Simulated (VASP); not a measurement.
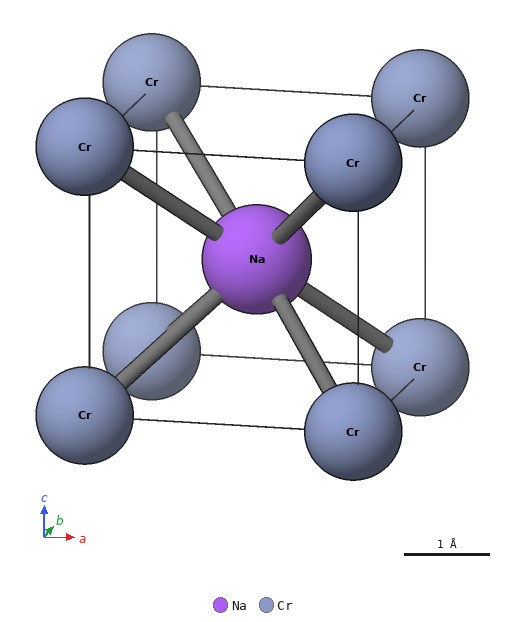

Figure 1. The structure as given in the input (ball-and-stick view of the cell of the calculation, seen slightly off an axis). Near neighbours in the crystal (not all of them lie inside the picture): Na has 8 Cr at 2.74 to 2.91 Å; Cr has 8 Na at 2.74 to 2.91 Å.

## Geometry relaxation of NaCr

- system: NaCr (2 atoms in the cell)
- method: Kohn-Sham DFT of a periodic cell, r2SCAN, VASP PAW PBE potentials, recommended (VASP 6.6.1)

The structure was made by swapping elements on the sites of another compound; it need not be a known phase. The run did not end well. It belongs to a series of runs on one base structure; here: atoms moved at random by about 0.05 A.

INCAR
```
ENCUT = 520.000000
SIGMA = 0.100000
EDIFF = 1.00e-06
ALGO = Normal
METAGGA = R2SCAN
PREC = Accurate
ISIF = 2
ISMEAR = 1
ISPIN = 2
LMAXMIX = 4
LORBIT = 11
NELM = 150
LASPH = .TRUE.
LCHARG = .FALSE.
LWAVE = .FALSE.
LMIXTAU = .TRUE.
LREAL = .FALSE.
MAGMOM = 1*0.0000 1*3.0000
```

KPOINTS
```
KPOINTS created by Atomic Simulation Environment
0
Gamma
8 8 8
0 0 0
```

POSCAR
```
NaCr
1.0
    3.2638326300      0.0000000000      0.0000000000
    0.0000000000      3.2638326300      0.0000000000
    0.0000000000      0.0000000000      3.2638326300
Na Cr
1 1
Direct
    0.5020510000      0.4832430000      0.4990280000
   -0.0193050000      0.0051210000      0.0012670000
```

Run on 1 thread of Intel Xeon @ 2.50GHz (Skylake/Cascade Lake), 128 GiB of memory available, shared host.

Launched with:
```bash
python run.py
```

OSZICAR
```
N       E                     dE             d eps       ncg     rms          rms(c)
DAV:   1     0.162508649474E+03    0.16251E+03   -0.11267E+04 15600   0.157E+03
DAV:   2    -0.133724105771E+02   -0.17588E+03   -0.17206E+03 15859   0.417E+02
DAV:   3    -0.189483029626E+02   -0.55759E+01   -0.55062E+01 19884   0.858E+01
DAV:   4    -0.190314306559E+02   -0.83128E-01   -0.82926E-01 19745   0.104E+01
DAV:   5    -0.190327817310E+02   -0.13511E-02   -0.13508E-02 20076   0.120E+00    0.752E+00
DAV:   6    -0.168308556894E+02    0.22019E+01   -0.16041E+01 17455   0.397E+01    0.124E+01
DAV:   7    -0.164093809075E+02    0.42147E+00   -0.14454E+00 16160   0.140E+01    0.378E+00
DAV:   8    -0.163048205952E+02    0.10456E+00   -0.51366E-01 18225   0.586E+00    0.117E+00
DAV:   9    -0.163150705270E+02   -0.10250E-01   -0.45677E-02 18820   0.216E+00    0.733E-01
DAV:  10    -0.163219992167E+02   -0.69287E-02   -0.48270E-03 18430   0.673E-01    0.522E-01
DAV:  11    -0.163254022620E+02   -0.34030E-02   -0.56600E-03 18818   0.690E-01    0.534E-01
DAV:  12    -0.163267621710E+02   -0.13599E-02   -0.30883E-04 19228   0.182E-01    0.509E-01
DAV:  13    -0.163191252030E+02    0.76370E-02   -0.39016E-03 18421   0.542E-01    0.174E+00
DAV:  14    -0.163250624380E+02   -0.59372E-02   -0.23640E-03 18428   0.361E-01    0.512E-01
```

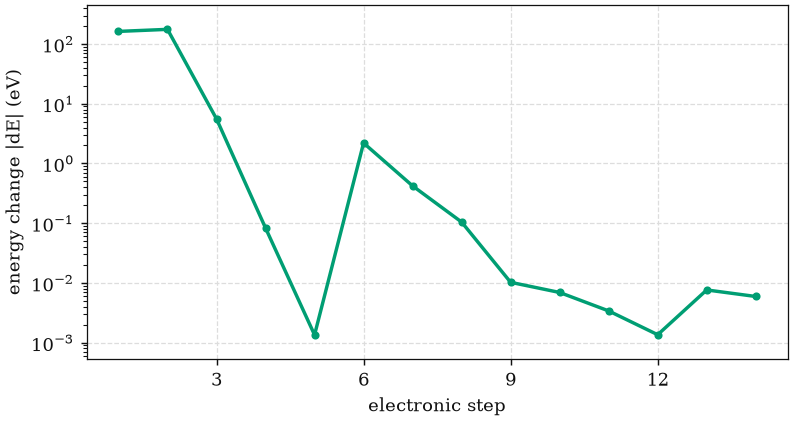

Figure 2. Convergence of the self-consistent field: energy change |dE| against the electronic step. It takes 14 electronic steps. The density is held fixed in the first few steps, and dE rises again when its update begins.

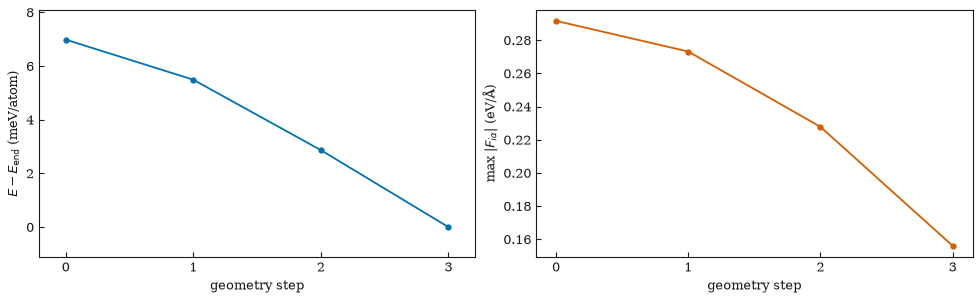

Figure 3. Progress of the relaxation, step by step (steps are counted from 0).

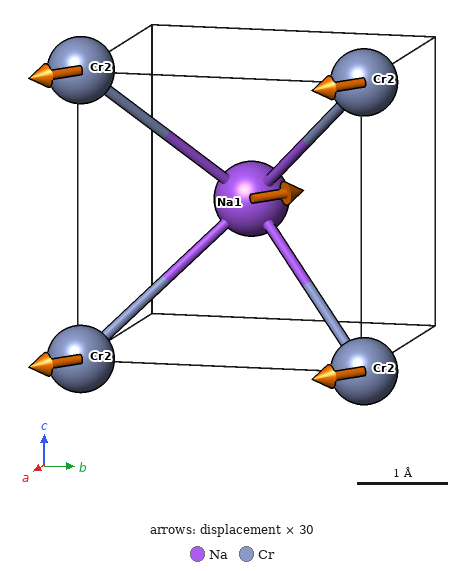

Figure 4. The starting structure with the displacements as orange arrows, magnified 30 times (ball-and-stick view of the cell of the calculation, seen slightly off an axis). The run was cut off at its time limit before the relaxation converged, so the last structure is only a point on the way. The largest moves, 0.022 Å, are those of Na1 and Cr2. By element the largest moves are Na 0.022 Å, Cr 0.022 Å. The lattice vectors keep their values. Among the contacts that change: Na1–Cr2 2.913 → 2.875 Å. The space group (tolerance 0.01 Å) goes from Cm (No. 8) to Amm2 (No. 38). The energy falls by 7.0 meV per atom in 3 geometry steps. The largest force component goes from 0.29 to 0.16 eV/Å. (Atoms are counted from 1 in the order of the input.)

Trajectory as extended XYZ (Å, eV, eV/Å), 4 frames, from step=0 to step=3
```
2
Lattice="3.2638 0.0000 0.0000 0.0000 3.2638 0.0000 0.0000 0.0000 3.2638" Properties=species:S:1:pos:R:3:forces:R:3 step=0 energy=-16.30916
Na    1.6386    1.5772    1.6287   -0.2593   0.2917   0.0270
Cr   -0.0630    0.0167    0.0041    0.2593  -0.2917  -0.0270
2
Lattice="3.2638 0.0000 0.0000 0.0000 3.2638 0.0000 0.0000 0.0000 3.2638" Properties=species:S:1:pos:R:3:forces:R:3 step=1 energy=-16.31215
Na    1.6360    1.5801    1.6290   -0.2438   0.2732   0.0248
Cr   -0.0604    0.0138    0.0039    0.2438  -0.2732  -0.0248
2
Lattice="3.2638 0.0000 0.0000 0.0000 3.2638 0.0000 0.0000 0.0000 3.2638" Properties=species:S:1:pos:R:3:forces:R:3 step=2 energy=-16.31740
Na    1.6310    1.5858    1.6295   -0.2083   0.2278   0.0203
Cr   -0.0554    0.0081    0.0033    0.2083  -0.2278  -0.0203
2
Lattice="3.2638 0.0000 0.0000 0.0000 3.2638 0.0000 0.0000 0.0000 3.2638" Properties=species:S:1:pos:R:3:forces:R:3 step=3 energy=-16.32313
Na    1.6239    1.5937    1.6302   -0.1553   0.1561   0.0161
Cr   -0.0483    0.0002    0.0026    0.1553  -0.1561  -0.0161
```

What the run reported

```json
{"quantity": "outcome", "value": "stopped at the time limit"}
{"quantity": "space group (tolerance 0.01 Å)", "value": "Cm (8) → Amm2 (38)"}
{"quantity": "final volume", "value": "34.77 Å³"}
{"quantity": "final cell", "value": "a = 3.264 Å, b = 3.264 Å, c = 3.264 Å, α = 90.00°, β = 90.00°, γ = 90.00°"}
{"quantity": "wall time", "value": "50 min"}
```

What went wrong

The run was cut off by its time limit, so the output is incomplete.
